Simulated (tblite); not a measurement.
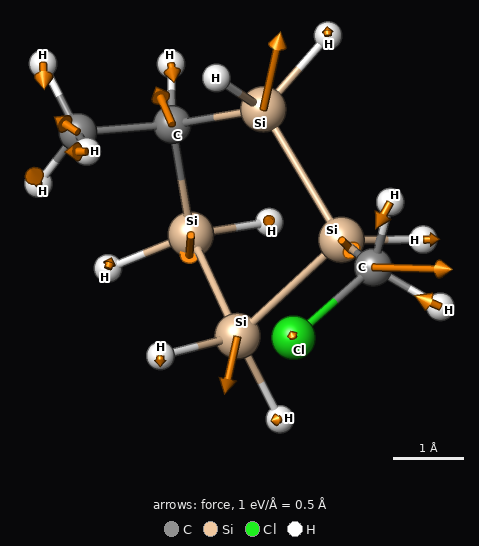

Starting geometry of C3H13ClSi4 with the computed forces as orange arrows. A ball-and-stick model, seen from a free direction.

The calculation used GFN2-xTB geometry optimisation, gas phase in tblite. 

Q: Is this structure relaxed? If not, where do the atoms go?

A: It isn't relaxed: the largest force vector, on a C atom, is 2.79 eV/Å. The final displacements have little in common with the starting forces (cosine between the two patterns 0.11). The energy falls by 1.226 eV in 157 geometry steps. The largest move after the best rigid fit is that of the Cl atom, 1.51 Å. Largest moves by element: Cl 1.51 Å, H 1.31 Å, Si 0.58 Å, C 0.53 Å. Near-neighbour distances that change, for instance: Si–Si 2.208 → 2.336 Å, Si–Si 2.230 → 2.347 Å, C–Si 1.829 → 1.925 Å, Si–Si 2.242 → 2.329 Å. Bond angles that change, for instance: H–Si–H 114.1° → 103.6°, C–Si–H 110.4° → 100.6°, Si–Si–H 108.1° → 116.2°. Among other motions, torsion angles change about Si–Si by about 40°, C–C by about 40°, Si–Si by about 35°. The run took 2.4 s on 1 thread of Arm Neoverse V1, with other jobs on the host.
